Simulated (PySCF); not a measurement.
# Run report: C4H5FN2, excited-state calculation

System: C4H5FN2, SMILES Cn1ccc(F)n1.
Method: TDDFT PBE0/STO-3G, vertical, gas phase, core orbitals frozen in the response (PySCF 2.14.0).

The geometry comes from this level: GFN2-xTB. It belongs to a series of runs on one base structure; here: PBE0/STO-3G; 1 states; guess sap.

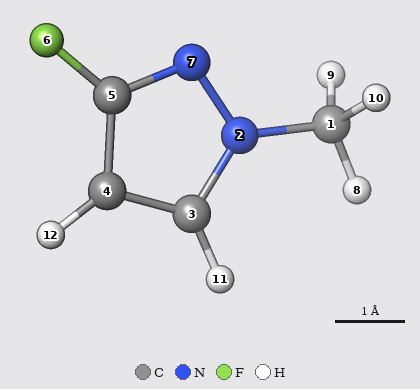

The structure as given in the input (ball-and-stick view, seen at a tilt; atoms are numbered from 1 in the order of the input).

**Input file**
```
{"job": {"kind": "uv", "xc": "PBE0", "basis": "STO-3G", "nstates": 1, "ntriplets": 2, "tda": false, "scf": {"guess": "sap"}}, "charge": 0, "multiplicity": 1}
C     -1.850241     0.006254     0.211062
N     -0.426567     0.071308     0.050539
C      0.438353    -0.946127    -0.113442
C      1.700010    -0.403710    -0.223239
C      1.466300     0.971953    -0.110126
F      2.380889     1.935588    -0.154763
N      0.189929     1.250643     0.053869
H     -2.159283    -1.034777     0.271385
H     -2.140239     0.529622     1.122631
H     -2.346695     0.487091    -0.633454
H      0.113028    -1.966448    -0.141648
H      2.635713    -0.902081    -0.358842
```

The first line tells a small driver script what to run in PySCF; the rest is the geometry in Å.

Launch command:
```bash
OMP_NUM_THREADS=1 python <driver script> task.json out
```

**What the program printed**
```
final grid: 105280 points
cycle   1  E = -353.0790353730  dE = -2.637e-01  |g| = 3.313e+00  |ddm| = 8.042e+00
cycle   2  E = -308.5323855620  dE =  4.455e+01  |g| = 6.004e+00  |ddm| = 1.774e+01
cycle   3  E = -358.3269815039  dE = -4.979e+01  |g| = 1.764e+00  |ddm| = 1.659e+01
cycle   4  E = -359.3653222325  dE = -1.038e+00  |g| = 8.122e-01  |ddm| = 2.625e+00
cycle   5  E = -359.4843704063  dE = -1.190e-01  |g| = 6.247e-01  |ddm| = 1.884e+00
cycle   6  E = -359.6099479308  dE = -1.256e-01  |g| = 1.537e-01  |ddm| = 9.876e-01
cycle   7  E = -359.6171105761  dE = -7.163e-03  |g| = 7.558e-02  |ddm| = 2.620e-01
cycle   8  E = -359.6186721537  dE = -1.562e-03  |g| = 1.844e-02  |ddm| = 9.850e-02
cycle   9  E = -359.6187807576  dE = -1.086e-04  |g| = 7.627e-03  |ddm| = 3.132e-02
cycle  10  E = -359.6187975166  dE = -1.676e-05  |g| = 2.000e-03  |ddm| = 1.162e-02
cycle  11  E = -359.6187986442  dE = -1.128e-06  |g| = 3.069e-04  |ddm| = 2.377e-03
cycle  12  E = -359.6187986755  dE = -3.125e-08  |g| = 4.813e-05  |ddm| = 4.604e-04
cycle  13  E = -359.6187986761  dE = -6.692e-10  |g| = 1.801e-05  |ddm| = 8.235e-05
converged SCF energy = -359.6187986761

Static polarisability (au): isotropic 28.075, principal 9.973 31.234 43.018

Singlet excitations
state   eV       nm        f      main configurations
  1   7.1323    173.8   0.00749   H-2->L 0.98

Triplet excitations (Tamm-Dancoff, eV): 4.9956 5.7377
```

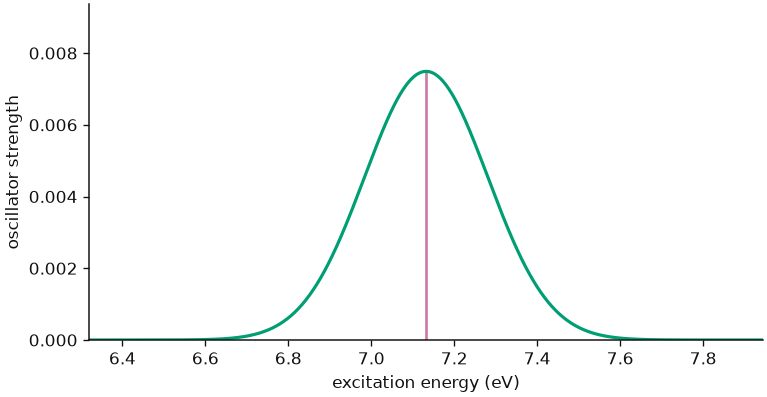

Computed excitations as sticks (degenerate states added up, dark ones marked on the axis), with a Gaussian envelope of 0.35 eV full width at half maximum, scaled to the tallest. Of the 1 states the lowest lies at 7.13 eV (f = 0.007); the strongest line is at 7.13 eV, or 174 nm (f = 0.007).

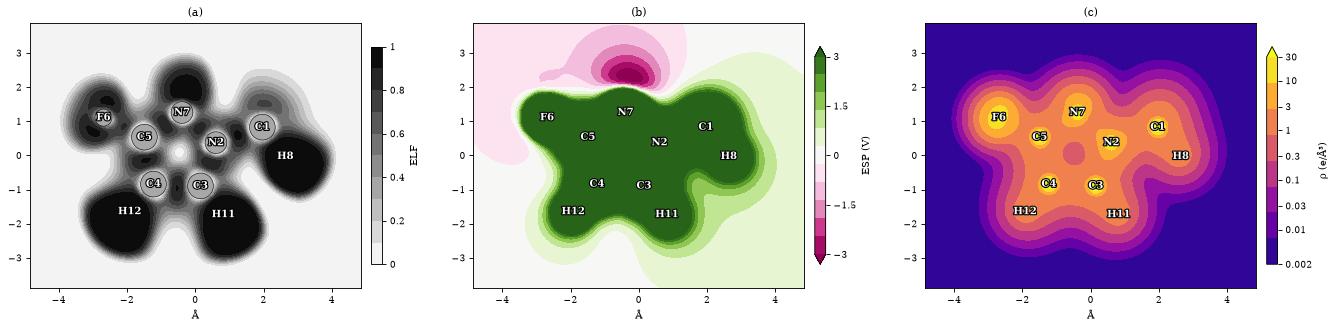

(a) electron localisation function; (b) electrostatic potential; (c) total electron density on the plane of atoms C5, C4 and H12. Grey discs, where drawn, cover atomic cores. N–N (1.33 Å): ρ is about 2.5 e/Å³ halfway; the ELF peaks at about 0.85 between the atoms, as expected for localised, shared-pair bonding. C–C (1.38 Å): ρ is about 2 e/Å³ halfway; the ELF peaks at about 0.90 between the atoms, as expected for localised, shared-pair bonding.

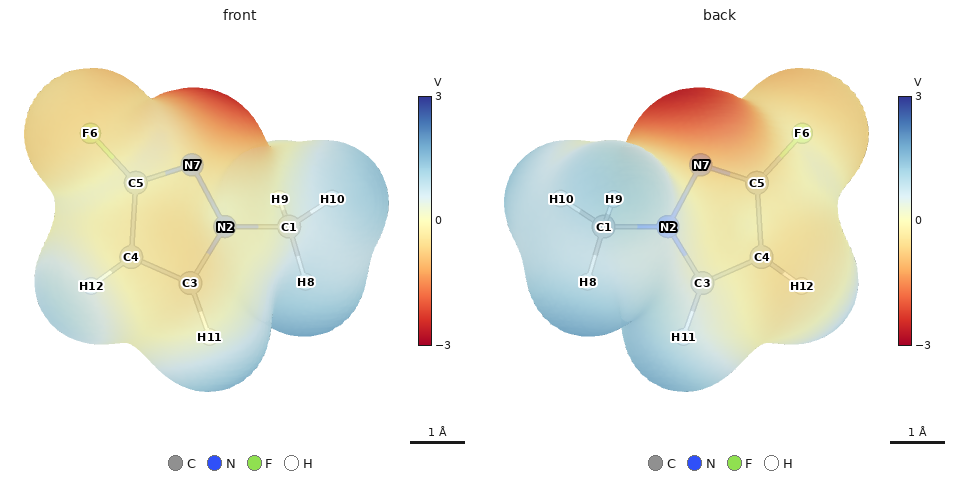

The electrostatic potential painted on the density surface at 0.004 e/bohr³, seen at a tilt and from behind; the colour scale runs from red (negative) to blue (positive). A positive charge is drawn to the negative regions and a negative charge to the positive ones. Its dipole moment is 2.85 D.

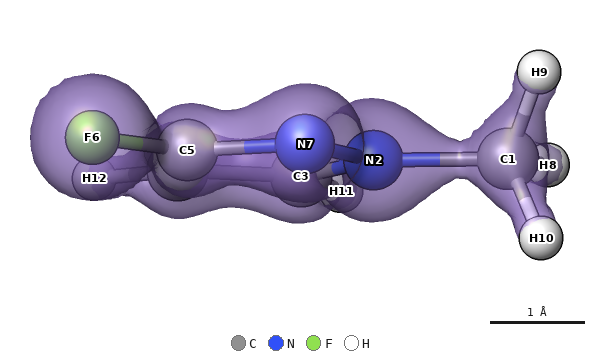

Isosurface of the electron density at 1.5 e/Å³ (purple), seen from the side. At this value the surface is in one piece. On the grid the lowest density along these lines, outside the cores, is 2.1 e/Å³ (C–N, 1.32 Å), 1.7 e/Å³ (C–F, 1.33 Å), 2.4 e/Å³ (N–N, 1.33 Å) and 2 e/Å³ (C–C, 1.38 Å).

**Results in brief**

| quantity | value |
| --- | --- |
| outcome | converged |
| total energy | −359.618799 hartree |
| HOMO | −4.40 eV |
| LUMO | 3.56 eV |
| dipole moment | 2.85 D |
| mean polarisability | 28.07 a.u. |
| lowest singlet excitation | 7.13 eV |
| hardware | 1 CPU thread, shared host |
| wall time | 6.2 s |
| peak memory | 0.41 GiB |

**Notes**

Settings chosen away from the usual ones: PBE0/STO-3G; 1 states; guess sap.

Hardware used: one thread of Arm Neoverse V1. The machine was shared with other jobs.
